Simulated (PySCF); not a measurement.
**CH4O2Si: NMR shielding calculation**

System: CH4O2Si.
Method: GIAO PBE0/pcSseg-2 NMR shielding, non-relativistic, gas phase (PySCF 2.14.0).

The geometry comes from this level: PBE0-D3(BJ)/def2-SVP. Figures and captions count atoms from 1; the log counts them from 0 in places.

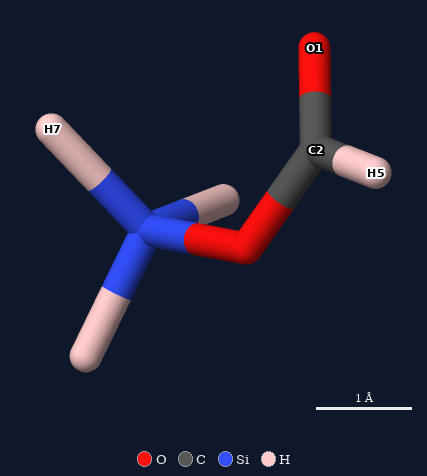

Fig. 1: The structure as given in the input (stick view, seen at a tilt; atoms are numbered from 1 in the order of the input).

## Summary

- outcome: converged
- total energy: −480.250405 hartree
- HOMO: −8.61 eV
- LUMO: −0.37 eV
- dipole moment: 1.63 D
- isotropic shielding, O: −127.0 to 124.2 ppm
- isotropic shielding, C: 13.9 ppm
- isotropic shielding, Si: 376.5 ppm
- isotropic shielding, H: 23.2 to 26.6 ppm
- hardware: 1 CPU thread, shared host
- wall time: 18 s
- peak memory: 0.83 GiB

## The input
```
{"job": {"kind": "nmr", "xc": "PBE0", "basis": "pcSseg-2", "pop": false}, "charge": 0, "multiplicity": 1}
O      1.305742     1.322443     0.172080
C      1.469496     0.135080     0.216069
O      0.494983    -0.757809     0.082384
Si    -1.104996    -0.168062    -0.167348
H      2.450958    -0.358407     0.373225
H     -1.906083    -1.414452    -0.266446
H     -1.533175     0.645432     1.000468
H     -1.167867     0.605188    -1.434997
```

The first line tells a small driver script what to run in PySCF; the rest is the geometry in Å.

Launch command:
```bash
OMP_NUM_THREADS=1 python <driver script> task.json out
```

## The program's output
```
coarse grid: 7368 points
cycle   1  E = -480.1061580219  dE =  4.848e-01  |g| = 9.058e-01  |ddm| = 2.008e+00
cycle   2  E = -479.7749846130  dE =  3.312e-01  |g| = 1.612e+00  |ddm| = 1.234e+00
cycle   3  E = -480.2413268945  dE = -4.663e-01  |g| = 2.466e-01  |ddm| = 9.102e-01
cycle   4  E = -480.2511583558  dE = -9.831e-03  |g| = 8.783e-02  |ddm| = 1.407e-01
cycle   5  E = -480.2524683079  dE = -1.310e-03  |g| = 1.116e-02  |ddm| = 3.875e-02
cycle   6  E = -480.2524884433  dE = -2.014e-05  |g| = 2.873e-03  |ddm| = 7.964e-03
cycle   7  E = -480.2524901370  dE = -1.694e-06  |g| = 7.134e-04  |ddm| = 2.261e-03
final grid: 67040 points
cycle   8  E = -480.2503927758  dE = -2.953e-05  |g| = 8.581e-03  |ddm| = 2.052e-02
cycle   9  E = -480.2503685718  dE =  2.420e-05  |g| = 1.453e-02  |ddm| = 9.099e-03
cycle  10  E = -480.2504044848  dE = -3.591e-05  |g| = 1.708e-03  |ddm| = 6.314e-03
cycle  11  E = -480.2504049898  dE = -5.049e-07  |g| = 3.498e-04  |ddm| = 8.617e-04
cycle  12  E = -480.2504050099  dE = -2.011e-08  |g| = 8.208e-05  |ddm| = 1.830e-04
cycle  13  E = -480.2504050113  dE = -1.429e-09  |g| = 1.323e-05  |ddm| = 5.787e-05
cycle  14  E = -480.2504050114  dE = -2.910e-11  |g| = 2.320e-06  |ddm| = 9.138e-06
```

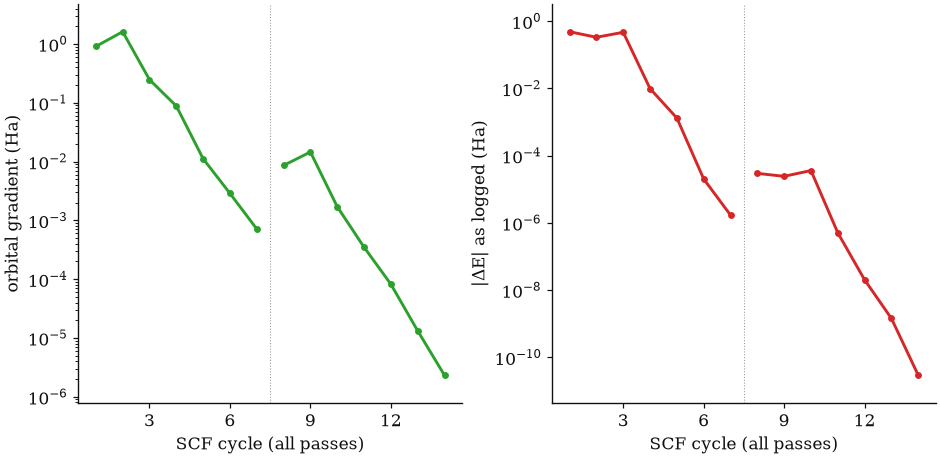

Fig. 2: Convergence of the self-consistent field: orbital gradient and size of the energy change against the SCF cycle. The dotted line marks the change from a coarse to the final integration grid. The first 7 cycles use a coarse grid, the final grid takes over at cycle 8, and the field converges after 14 cycles in all.

```
converged SCF energy = -480.2504050114

GIAO shielding tensors (ppm)
atom      isotropic    diamagn.    paramagn.     s11        s22        s33       span
  0 O     -126.986     399.222    -526.209   -384.265   -257.885    261.192    645.457
  1 C       13.853     248.929    -235.076    -88.175     52.971     76.763    164.937
  2 O      124.243     395.964    -271.720    -31.762    193.559    210.934    242.696
  3 Si     376.481     877.483    -501.002    344.825    346.377    438.243     93.418
  4 H       23.151      26.838      -3.687     19.250     23.390     26.812      7.562
  5 H       26.609      28.672      -2.063     23.967     25.168     30.692      6.725
  6 H       26.205      28.927      -2.722     23.541     24.564     30.511      6.970
  7 H       26.205      28.920      -2.715     23.540     24.561     30.515      6.975
```

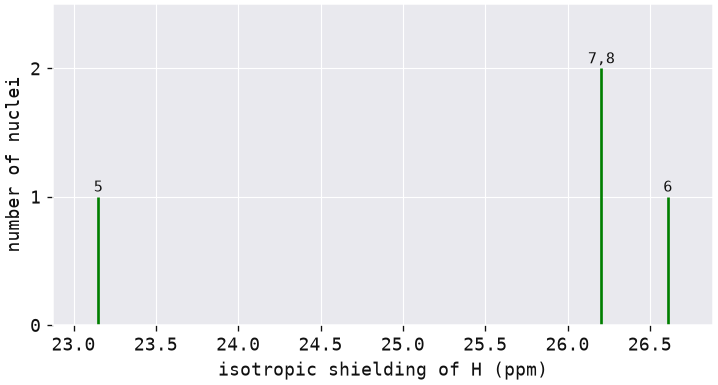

Fig. 3: Isotropic shieldings of the hydrogen nuclei in this fixed geometry, labelled by atom number; shielding grows to the right, so chemical shift grows to the left. The least shielded is H5 (23.2 ppm), the most shielded H6 (26.6 ppm).

Hardware: one thread of Intel Xeon Platinum 8259CL. The machine was shared with other jobs.
